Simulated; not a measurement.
**ClH3O2Si: molecular dynamics**

Purpose: to follow the molecule's vibrations and see whether its bonds hold. The start is relaxed first. Runs: 150 steps of 0.5 fs at constant energy, with velocities drawn for 400 K; 150 steps of 0.5 fs under a Nosé-Hoover thermostat at 500 K. SMILES of the start: O[SiH](O)Cl.

All numbers below are computed with an electronic-structure code (RKS CAM-B3LYP-D4/def2-SVP).

## (1) The structure to begin with

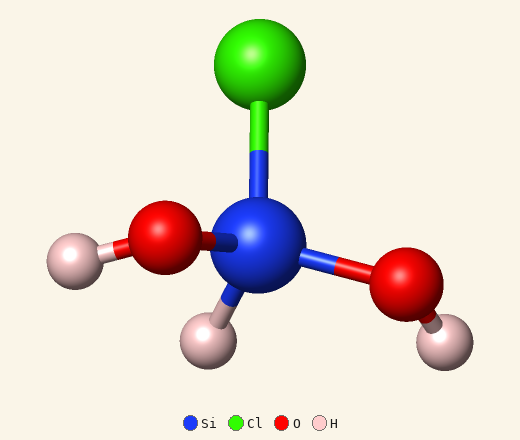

The starting structure, seen from a chosen angle (silicon blue, chlorine green, oxygen red, hydrogen pink).

Coordinates:

```xyz
7

Si    0.0000    0.0000    0.0000
Cl    0.0000    0.0000    2.1300
O     1.5842    0.0000   -0.5594
H     1.9006   -0.9521   -0.6761
O    -0.7913    1.3709   -0.5594
H    -1.7491    1.1401   -0.7818
H    -0.6877   -1.1914   -0.4862
```

## (2) Preparing the start

Contents of input.yaml:

```yaml
crystal:
  periodic: [false, false, false]
  atoms:
    - { symbol: Si, position_ang: [0.0, 0.0, 0.0] }
    - { symbol: Cl, position_ang: [0.0, 0.0, 2.13] }
    - { symbol: O, position_ang: [1.5842, 0.0, -0.5594] }
    - { symbol: H, position_ang: [1.9006, -0.9521, -0.6761] }
    - { symbol: O, position_ang: [-0.7913, 1.3709, -0.5594] }
    - { symbol: H, position_ang: [-1.7491, 1.1401, -0.7818] }
    - { symbol: H, position_ang: [-0.6877, -1.1914, -0.4862] }
basis:
  gaussian: { orbitals: def2-SVP }
hamiltonian:
  xc: cam_b3lyp
  dispersion: d4
relax:
  f_tol: 0.02
  max_steps: 40
```

Launch:

```
> dft run input.yaml --threads 2 --pin off --max-ram 3072MiB --backend cpu --events-out ev --progress --plain --runs-dir out
```

Standard output, cut to the lines that bear on the results:

```text
Warning: RAYON_NUM_THREADS=2 ignored (pool sized by the plan → 2); use --threads N
[...]
Functional definition: CAM-B3LYP
[...]
784 factors; integrals over basis functions are off by at most 3.1e-4 eV
264 factors; integrals over basis functions are off by at most 1.0e-6 eV
[...]
mean field -24536.16766340 eV, -901.6875304183 hartree, gradient 3.6e-5 eV, S^2 0.000000; 0 other end points of the search recorded, 0 dependent functions left out
[...]
reference -24536.16776546 eV, -901.6875341688 hartree; 25, 25 occupied and 54, 54 virtual orbitals, 784 factors
relax step   1: F+E_penalty+E_count = -24536.29182084 eV  Δ(F+E_penalty+E_count) = +0.000e0 eV  max|allowed force component| = 1.959e0 eV/Å  Δτ_max = 0.0000 Å  (23 SCF iters, accepted)
[...]
relax step   5: F+E_penalty+E_count = -24536.55815237 eV  Δ(F+E_penalty+E_count) = -4.616e-3 eV  max|allowed force component| = 7.240e-1 eV/Å  Δτ_max = 0.0735 Å  (28 SCF iters, accepted)
[...]
relax step   9: F+E_penalty+E_count = -24536.59911973 eV  Δ(F+E_penalty+E_count) = -7.948e-3 eV  max|allowed force component| = 7.497e-2 eV/Å  Δτ_max = 0.1000 Å  (28 SCF iters, accepted)
[...]
relax step  13: F+E_penalty+E_count = -24536.60503055 eV  Δ(F+E_penalty+E_count) = -2.156e-3 eV  max|allowed force component| = 4.422e-2 eV/Å  Δτ_max = 0.0222 Å  (25 SCF iters, accepted)
[...]
relax step  17: F+E_penalty+E_count = -24536.62424566 eV  Δ(F+E_penalty+E_count) = -1.888e-3 eV  max|allowed force component| = 9.731e-2 eV/Å  Δτ_max = 0.0186 Å  (25 SCF iters, accepted)
relax step  18: F+E_penalty+E_count = -24536.63175450 eV  Δ(F+E_penalty+E_count) = -7.509e-3 eV  max|allowed force component| = 2.949e-1 eV/Å  Δτ_max = 0.1000 Å  (29 SCF iters, accepted)
relax step  19: F+E_penalty+E_count = -24536.64524255 eV  Δ(F+E_penalty+E_count) = -1.349e-2 eV  max|allowed force component| = 1.498e-1 eV/Å  Δτ_max = 0.1500 Å  (29 SCF iters, accepted)
```

## (3) The log goes on: start relaxed

The log, continued, cut to the lines that bear on the results:

```text
relax step  20: F+E_penalty+E_count = -24536.63569145 eV  Δ(F+E_penalty+E_count) = +9.551e-3 eV  max|allowed force component| = 5.854e-1 eV/Å  Δτ_max = 0.1997 Å  (30 SCF iters, rejected (line search))
[...]
relax step  22: F+E_penalty+E_count = -24536.65897178 eV  Δ(F+E_penalty+E_count) = -2.033e-3 eV  max|allowed force component| = 5.559e-1 eV/Å  Δτ_max = 0.0978 Å  (29 SCF iters, accepted)
[...]
relax step  24: F+E_penalty+E_count = -24536.67131772 eV  Δ(F+E_penalty+E_count) = +1.952e-3 eV  max|allowed force component| = 2.712e-1 eV/Å  Δτ_max = 0.0431 Å  (24 SCF iters, rejected (line search))
[...]
relax step  26: F+E_penalty+E_count = -24536.67521458 eV  Δ(F+E_penalty+E_count) = -1.113e-3 eV  max|allowed force component| = 3.001e-2 eV/Å  Δτ_max = 0.0504 Å  (25 SCF iters, accepted)
[...]
reference -24536.54945957 eV, -901.7015611685 hartree; 25, 25 occupied and 54, 54 virtual orbitals, 785 factors
Total energy: -24536.67555993 eV, -901.7061952713 hartree
Atom 0 at    -0.125071    -0.312472    -0.113407 Å, force    -0.003691    -0.001902     0.002169 eV/Å
Atom 1 at    -0.221859    -0.057594     1.940902 Å, force     0.003531    -0.000586     0.000234 eV/Å
Atom 2 at     1.402675    -0.608650    -0.617767 Å, force     0.000444     0.004152     0.004250 eV/Å
Atom 3 at     2.043227     0.110998    -0.594175 Å, force    -0.001461    -0.003509    -0.001280 eV/Å
Atom 4 at    -0.660862     1.085946    -0.794226 Å, force    -0.009248     0.009722     0.005013 eV/Å
Atom 5 at    -1.260205     1.645773    -0.289447 Å, force     0.008734    -0.007290    -0.007735 eV/Å
Atom 6 at    -0.921206    -1.496501    -0.464780 Å, force     0.001690    -0.000587    -0.002650 eV/Å
Dipole moment:    -0.044644     0.324413    -0.023013 e Å
```

It took 54 s on 2 threads of Intel Xeon Platinum 8259CL at 2.50GHz (Skylake/Cascade Lake), shared host; peak memory 0.19 GiB.

Step by step:

```tsv
step	energy from step 1 (eV)	largest force component (eV/Å)
1	0.0000	1.9585
2	-0.1862	0.9015
3	-0.2308	0.2982
4	-0.2617	0.3648
5	-0.2663	0.7240
6	-0.2737	0.8515
7x	-0.1138	2.6220
8	-0.2994	0.1938
9	-0.3073	0.0750
10	-0.3111	0.1213
11x	-0.3096	0.7108
12x	-0.3099	0.5312
13	-0.3132	0.0442
14	-0.3207	0.1412
15	-0.3305	0.0894
16x	-0.3300	0.1261
17	-0.3324	0.0973
18	-0.3399	0.2949
19	-0.3534	0.1498
20x	-0.3439	0.5854
21	-0.3651	0.0837
22	-0.3672	0.5559
23	-0.3814	0.0587
24x	-0.3795	0.2712
25	-0.3823	0.0402
26	-0.3834	0.0300
27	-0.3836	0.0254
28	-0.3836	0.0097
```

Step 1 is the start. 6 steps were tried and not accepted (7, 11, 12, 16, 20, 24; marked x where the table lists them).

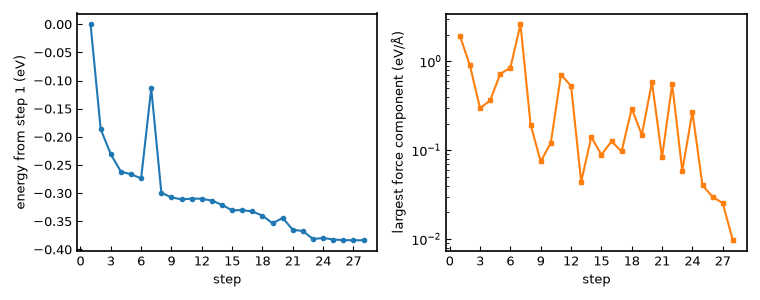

How energy and force went from step to step.

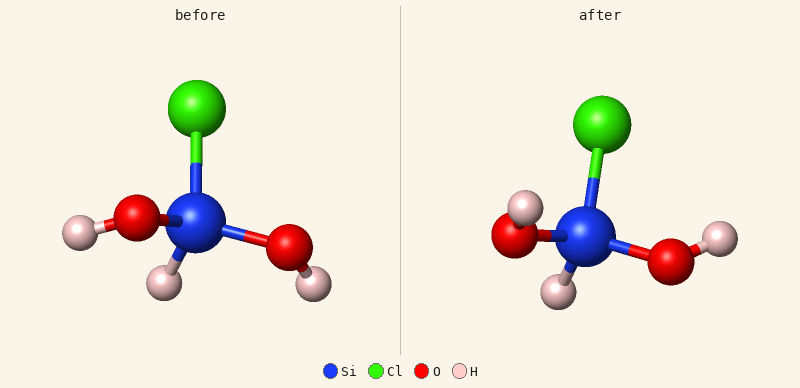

The structure before (left) and after (right), drawn at the same scale.

After: Bond lengths: Si1–Cl2 2.072 Å, Si1–O3 1.636 Å, O3–H4 0.964 Å, Si1–O5 1.645 Å, O5–H6 0.963 Å, Si1–H7 1.469 Å. Angles: Cl2–Si1–O3 111.8°, Cl2–Si1–O5 106.9°, Cl2–Si1–H7 108.1°, O3–Si1–O5 109.3°, O3–Si1–H7 106.6°, O5–Si1–H7 114.2°, Si1–O3–H4 118.6°, Si1–O5–H6 118.7°.

## (4) Run 1

150 steps of 0.5 fs at constant energy, with velocities drawn for 400 K, from the relaxed start.

Contents of input.yaml:

```yaml
crystal:
  periodic: [false, false, false]
  atoms:
    - { symbol: Si, position_ang: [-0.125071, -0.312472, -0.113407] }
    - { symbol: Cl, position_ang: [-0.221859, -0.057594, 1.940902] }
    - { symbol: O, position_ang: [1.402675, -0.60865, -0.617767] }
    - { symbol: H, position_ang: [2.043227, 0.110998, -0.594175] }
    - { symbol: O, position_ang: [-0.660862, 1.085946, -0.794226] }
    - { symbol: H, position_ang: [-1.260205, 1.645773, -0.289447] }
    - { symbol: H, position_ang: [-0.921206, -1.496501, -0.46478] }
basis:
  gaussian: { orbitals: def2-SVP }
hamiltonian:
  xc: cam_b3lyp
  dispersion: d4
md:
  timestep: 0.5
  n_steps: 150
  ensemble: nve
  temperature: 400.0
  initial_velocities: maxwell_boltzmann
  seed: 617790
```

Launch:

```
> dft run input.yaml --threads 2 --pin off --max-ram 3072MiB --backend cpu --events-out ev --progress --plain --runs-dir out
```

Standard output, cut to the lines that bear on the results:

```text
Warning: RAYON_NUM_THREADS=2 ignored (pool sized by the plan → 2); use --threads N
[...]
Functional definition: CAM-B3LYP
[...]
787 factors; integrals over basis functions are off by at most 3.6e-4 eV
264 factors; integrals over basis functions are off by at most 9.2e-7 eV
[...]
mean field -24536.54935975 eV, -901.7015575005 hartree, gradient 3.0e-5 eV, S^2 0.000000; 0 other end points of the search recorded, 0 dependent functions left out
[...]
reference -24536.54946070 eV, -901.7015612100 hartree; 25, 25 occupied and 54, 54 virtual orbitals, 787 factors
md step     0: t =     0.00 fs  T =   400.0 K  F+E_penalty+E_count = -24536.67546011 eV  E_kin = 0.258520 eV  conserved = -24536.41694011 eV  (24 SCF iters)
[...]
md step    19: t =     9.50 fs  T =   197.2 K  F+E_penalty+E_count = -24536.54415818 eV  E_kin = 0.127440 eV  conserved = -24536.41671832 eV  (25 SCF iters, 3 dispersion substeps)
[...]
md step    38: t =    19.00 fs  T =   299.4 K  F+E_penalty+E_count = -24536.61035566 eV  E_kin = 0.193496 eV  conserved = -24536.41686002 eV  (24 SCF iters, 3 dispersion substeps)
[...]
md step    57: t =    28.50 fs  T =   119.3 K  F+E_penalty+E_count = -24536.49381021 eV  E_kin = 0.077124 eV  conserved = -24536.41668582 eV  (24 SCF iters, 3 dispersion substeps)
[...]
md step    74: t =    37.00 fs  T =   222.5 K  F+E_penalty+E_count = -24536.56067229 eV  E_kin = 0.143828 eV  conserved = -24536.41684415 eV  (25 SCF iters, 3 dispersion substeps)
md step    75: t =    37.50 fs  T =   220.2 K  F+E_penalty+E_count = -24536.55916939 eV  E_kin = 0.142304 eV  conserved = -24536.41686532 eV  (25 SCF iters, 3 dispersion substeps)
```

## (5) The output, continued: dynamics from the start

Output, continued, cut to the lines that bear on the results:

```text
md step    76: t =    38.00 fs  T =   216.4 K  F+E_penalty+E_count = -24536.55673296 eV  E_kin = 0.139846 eV  conserved = -24536.41688705 eV  (25 SCF iters, 3 dispersion substeps)
[...]
md step    94: t =    47.00 fs  T =    79.5 K  F+E_penalty+E_count = -24536.46810965 eV  E_kin = 0.051349 eV  conserved = -24536.41676087 eV  (23 SCF iters, 3 dispersion substeps)
[...]
md step   112: t =    56.00 fs  T =   191.3 K  F+E_penalty+E_count = -24536.54055772 eV  E_kin = 0.123657 eV  conserved = -24536.41690085 eV  (25 SCF iters, 3 dispersion substeps)
[...]
md step   130: t =    65.00 fs  T =    85.6 K  F+E_penalty+E_count = -24536.47205174 eV  E_kin = 0.055304 eV  conserved = -24536.41674804 eV  (22 SCF iters, 3 dispersion substeps)
[...]
md step   150: t =    75.00 fs  T =   165.2 K  F+E_penalty+E_count = -24536.52360362 eV  E_kin = 0.106800 eV  conserved = -24536.41680334 eV  (25 SCF iters, 3 dispersion substeps)
Total energy: -24536.52370331 eV, -901.7006146437 hartree
Atom 0 at    -0.148003    -0.227790    -0.092864 Å, force     0.046772    -1.236818     0.536787 eV/Å
Atom 1 at    -0.186937    -0.122750     1.952137 Å, force    -0.003063     0.222738     0.046046 eV/Å
Atom 2 at     1.394423    -0.575955    -0.495433 Å, force     0.176897     0.097493     0.225565 eV/Å
Atom 3 at     1.589071    -0.406781    -1.416134 Å, force     0.301100     0.058684    -0.431396 eV/Å
Atom 4 at    -0.632811     1.106336    -0.877435 Å, force    -0.504565     0.635235    -0.301550 eV/Å
Atom 5 at    -1.579274     1.098921    -1.078625 Å, force     0.154308     0.241821    -0.031455 eV/Å
Atom 6 at    -1.051452    -1.342421    -0.442116 Å, force    -0.171450    -0.019152    -0.043997 eV/Å
Dipole moment:    -0.323355     0.034237    -0.555581 e Å
```

It took 4.2 min on 2 threads of Intel Xeon Platinum 8259CL at 2.50GHz (Skylake/Cascade Lake), shared host; peak memory 0.19 GiB.

## (6) Frames and traces

One step in 6; energies are changes from step 0:

```tsv
time (fs)	T (K)	potential energy change (meV/atom)	total energy change (meV/atom)
0.0	400	0.0	0.00
3.0	353	4.3	0.02
6.0	264	12.6	0.03
9.0	202	18.3	0.03
12.0	213	17.3	0.03
15.0	273	11.8	0.02
18.0	308	8.5	0.00
21.0	266	12.4	0.01
24.0	185	19.9	0.03
27.0	128	25.1	0.03
30.0	133	24.6	0.03
33.0	191	19.3	0.02
36.0	225	16.2	0.01
39.0	203	18.2	0.01
42.0	135	24.5	0.02
45.0	74	30.1	0.04
48.0	92	28.5	0.02
51.0	149	23.2	0.01
54.0	187	19.7	0.02
57.0	180	20.3	0.01
60.0	131	24.9	0.02
63.0	88	28.9	0.03
66.0	91	28.5	0.03
69.0	140	24.1	0.02
72.0	178	20.5	0.01
75.0	165	21.7	0.02
```

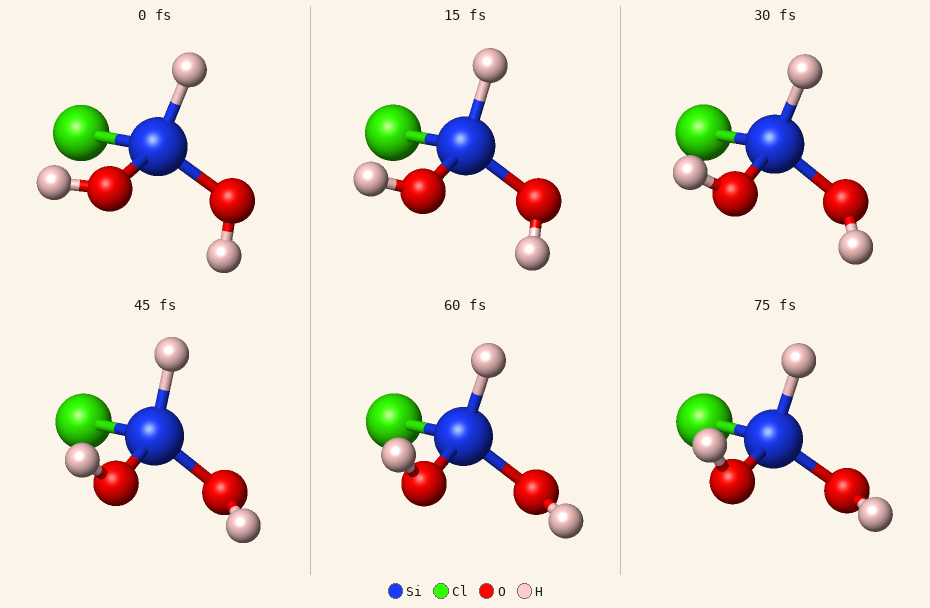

The system at six times, viewed from a free direction. Sticks join atoms within a bonding distance in each frame.

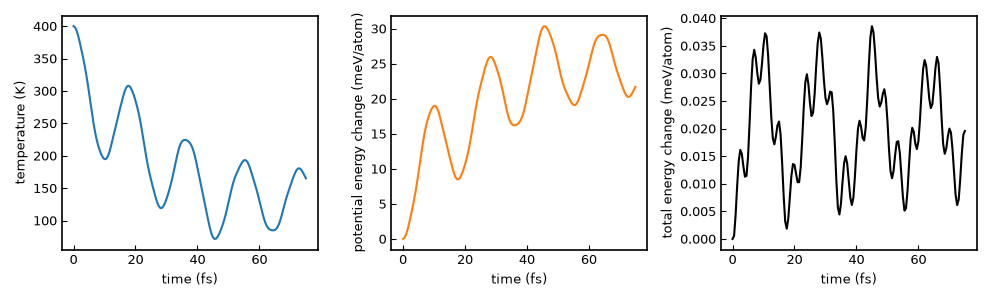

Traces against time; each panel has its own scale.

## (7) Frames from the trajectory

Positions (Å) and forces (eV/Å):

```xyz
7
time_fs=9.5 T=197 dE=0.1313
Si   -0.149   -0.291   -0.113    0.192   -1.452    1.184
Cl   -0.207   -0.079    1.936    0.011    0.356    0.418
O     1.393   -0.593   -0.574    0.018    0.425   -0.372
H     1.863    0.230   -0.790    0.069   -0.358    0.014
O    -0.624    1.073   -0.819   -0.206    0.785   -0.739
H    -1.327    1.626   -0.478   -0.175    0.091    0.115
H    -0.989   -1.503   -0.218    0.091    0.152   -0.620
7
time_fs=19.0 T=299 dE=0.0651
Si   -0.166   -0.302   -0.084   -0.036    0.268   -0.690
Cl   -0.192   -0.092    1.940   -0.187    0.161    0.526
O     1.382   -0.564   -0.546    0.259    0.298   -0.445
H     1.792    0.192   -1.003   -0.137   -0.403    0.240
O    -0.603    1.097   -0.872    0.221   -0.505    0.277
H    -1.400    1.574   -0.637   -0.189    0.087    0.083
H    -1.030   -1.457   -0.412    0.069    0.094    0.009
7
time_fs=28.0 T=119 dE=0.1816
Si   -0.181   -0.308   -0.073    0.396    1.353   -1.614
Cl   -0.182   -0.101    1.956   -0.308   -0.064    0.160
O     1.374   -0.537   -0.531    0.398   -0.026   -0.233
H     1.760    0.082   -1.175   -0.309   -0.256    0.365
O    -0.585    1.107   -0.908    0.180   -0.798    0.846
H    -1.453    1.494   -0.771   -0.152    0.097    0.003
H    -1.036   -1.374   -0.606   -0.205   -0.307    0.473
7
time_fs=37.5 T=220 dE=0.1163
Si   -0.189   -0.283   -0.102    0.209   -0.512    0.569
Cl   -0.178   -0.112    1.974   -0.212    0.037   -0.524
O     1.375   -0.523   -0.515    0.264   -0.048   -0.493
H     1.651   -0.025   -1.303   -0.054   -0.223    0.361
O    -0.568    1.087   -0.907   -0.396    0.392   -0.039
H    -1.473    1.411   -0.929   -0.041    0.058   -0.010
H    -1.114   -1.409   -0.449    0.230    0.297    0.136
7
time_fs=47.0 T=79 dE=0.2073
Si   -0.186   -0.266   -0.115    0.483   -0.589    1.941
Cl   -0.179   -0.121    1.982   -0.004    0.249   -0.615
O     1.384   -0.522   -0.509   -0.054   -0.166   -0.462
H     1.595   -0.154   -1.379    0.168   -0.073    0.159
O    -0.574    1.087   -0.906   -0.577    0.767   -0.547
H    -1.481    1.356   -1.090    0.086   -0.032    0.106
H    -1.137   -1.373   -0.237   -0.102   -0.156   -0.583
7
time_fs=56.0 T=191 dE=0.1349
Si   -0.173   -0.266   -0.082   -0.144    0.572   -0.590
Cl   -0.181   -0.125    1.976   -0.004    0.165   -0.289
O     1.388   -0.532   -0.518   -0.120   -0.241    0.247
H     1.665   -0.293   -1.408   -0.080    0.084   -0.015
O    -0.600    1.115   -0.924   -0.006   -0.495    0.455
H    -1.513    1.303   -1.181    0.181   -0.140    0.215
H    -1.140   -1.350   -0.395    0.173    0.055   -0.024
7
time_fs=65.5 T=87 dE=0.2022
Si   -0.161   -0.252   -0.062    0.000    0.383   -2.032
Cl   -0.183   -0.125    1.963   -0.088    0.094    0.145
O     1.389   -0.553   -0.517   -0.039   -0.093    0.849
H     1.676   -0.385   -1.413   -0.031    0.158   -0.360
O    -0.620    1.123   -0.919   -0.060   -0.528    0.749
H    -1.558    1.184   -1.157    0.281    0.008    0.132
H    -1.055   -1.321   -0.589   -0.062   -0.020    0.518
7
time_fs=75.0 T=165 dE=0.1519
Si   -0.148   -0.228   -0.093    0.047   -1.237    0.537
Cl   -0.187   -0.123    1.952   -0.003    0.223    0.046
O     1.394   -0.576   -0.495    0.177    0.098    0.226
H     1.589   -0.407   -1.416    0.301    0.059   -0.431
O    -0.633    1.106   -0.877   -0.505    0.635   -0.302
H    -1.579    1.099   -1.079    0.154    0.242   -0.032
H    -1.052   -1.342   -0.442   -0.171   -0.019   -0.044
```

Reading of run 1. The temperature starts at 400 K and averages 139 K in the second half, where it ranges from 72 to 220 K. The total energy strays from its start by at most 0.04 meV/atom, 0.2 % of the mean kinetic energy, which is good for a step of 0.5 fs. The bonding pattern survives the run.

## (8) Run 2

150 steps of 0.5 fs under a Nosé-Hoover thermostat at 500 K, starting from the last frame of an earlier run, with new velocities.

Contents of input.yaml:

```yaml
crystal:
  periodic: [false, false, false]
  atoms:
    - { symbol: Si, position_ang: [-0.148003, -0.22779, -0.092864] }
    - { symbol: Cl, position_ang: [-0.186937, -0.12275, 1.952137] }
    - { symbol: O, position_ang: [1.394423, -0.575955, -0.495433] }
    - { symbol: H, position_ang: [1.589071, -0.406781, -1.416134] }
    - { symbol: O, position_ang: [-0.632811, 1.106336, -0.877435] }
    - { symbol: H, position_ang: [-1.579274, 1.098921, -1.078625] }
    - { symbol: H, position_ang: [-1.051452, -1.342421, -0.442116] }
basis:
  gaussian: { orbitals: def2-SVP }
hamiltonian:
  xc: cam_b3lyp
  dispersion: d4
md:
  timestep: 0.5
  n_steps: 150
  ensemble: nvt_nose_hoover
  temperature: 500.0
  initial_velocities: maxwell_boltzmann
  seed: 687103
```

Launch:

```
> dft run input.yaml --threads 2 --pin off --max-ram 3072MiB --backend cpu --events-out ev --progress --plain --runs-dir out
```

Standard output, cut to the lines that bear on the results:

```text
Warning: RAYON_NUM_THREADS=2 ignored (pool sized by the plan → 2); use --threads N
[...]
Functional definition: CAM-B3LYP
[...]
784 factors; integrals over basis functions are off by at most 3.6e-4 eV
264 factors; integrals over basis functions are off by at most 8.6e-7 eV
[...]
mean field -24536.39831531 eV, -901.6960067197 hartree, gradient 2.8e-5 eV, S^2 0.000000; 0 other end points of the search recorded, 0 dependent functions left out
[...]
reference -24536.39841561 eV, -901.6960104057 hartree; 25, 25 occupied and 54, 54 virtual orbitals, 784 factors
md step     0: t =     0.00 fs  T =   500.0 K  F+E_penalty+E_count = -24536.52361823 eV  E_kin = 0.323150 eV  conserved = -24536.20046823 eV  (24 SCF iters)
[...]
md step    19: t =     9.50 fs  T =   372.6 K  F+E_penalty+E_count = -24536.43884273 eV  E_kin = 0.240809 eV  conserved = -24536.19849596 eV  (25 SCF iters, 3 dispersion substeps)
[...]
md step    38: t =    19.00 fs  T =   127.3 K  F+E_penalty+E_count = -24536.27725409 eV  E_kin = 0.082262 eV  conserved = -24536.19667621 eV  (23 SCF iters, 3 dispersion substeps)
[...]
md step    57: t =    28.50 fs  T =   234.7 K  F+E_penalty+E_count = -24536.34702752 eV  E_kin = 0.151665 eV  conserved = -24536.19903476 eV  (24 SCF iters, 3 dispersion substeps)
[...]
md step    74: t =    37.00 fs  T =   239.3 K  F+E_penalty+E_count = -24536.34614115 eV  E_kin = 0.154629 eV  conserved = -24536.19881638 eV  (25 SCF iters, 3 dispersion substeps)
md step    75: t =    37.50 fs  T =   294.0 K  F+E_penalty+E_count = -24536.38232767 eV  E_kin = 0.190024 eV  conserved = -24536.19989817 eV  (25 SCF iters, 3 dispersion substeps)
```

## (9) The log goes on: dynamics from the last frame of an earlier run

Output, continued, cut to the lines that bear on the results:

```text
md step    76: t =    38.00 fs  T =   319.6 K  F+E_penalty+E_count = -24536.39881188 eV  E_kin = 0.206553 eV  conserved = -24536.20019283 eV  (25 SCF iters, 3 dispersion substeps)
[...]
md step    94: t =    47.00 fs  T =   537.7 K  F+E_penalty+E_count = -24536.53149910 eV  E_kin = 0.347498 eV  conserved = -24536.19996949 eV  (26 SCF iters, 3 dispersion substeps)
[...]
md step   112: t =    56.00 fs  T =   479.8 K  F+E_penalty+E_count = -24536.48136394 eV  E_kin = 0.310113 eV  conserved = -24536.19902028 eV  (24 SCF iters, 3 dispersion substeps)
[...]
md step   130: t =    65.00 fs  T =   443.6 K  F+E_penalty+E_count = -24536.44476462 eV  E_kin = 0.286695 eV  conserved = -24536.19785221 eV  (25 SCF iters, 3 dispersion substeps)
[...]
md step   150: t =    75.00 fs  T =   370.7 K  F+E_penalty+E_count = -24536.38302060 eV  E_kin = 0.239585 eV  conserved = -24536.19714642 eV  (25 SCF iters, 3 dispersion substeps)
Total energy: -24536.38312182 eV, -901.6954483690 hartree
Atom 0 at    -0.073868    -0.224446    -0.100244 Å, force    -0.247170    -2.160882     0.665785 eV/Å
Atom 1 at    -0.243169    -0.083273     1.974338 Å, force     0.261505     0.481476    -0.251998 eV/Å
Atom 2 at     1.389830    -0.667759    -0.651291 Å, force     2.334347     2.150924    -0.411181 eV/Å
Atom 3 at     2.118080     0.029610    -0.799074 Å, force    -1.712454    -1.644995     0.395858 eV/Å
Atom 4 at    -0.695588     1.058242    -0.849363 Å, force     1.071993     0.249804    -1.010335 eV/Å
Atom 5 at    -1.343401     1.501928    -0.345460 Å, force    -1.359834     1.148236     0.795414 eV/Å
Atom 6 at    -0.834992    -1.442846    -0.339250 Å, force    -0.348386    -0.224563    -0.183544 eV/Å
Dipole moment:     0.047356     0.429380    -0.100128 e Å
```

Run time: 4.2 min. Hardware: 2 threads of Intel Xeon Platinum 8259CL at 2.50GHz (Skylake/Cascade Lake), shared host; peak memory 0.18 GiB.

(Part 1 of 2 ends here.)
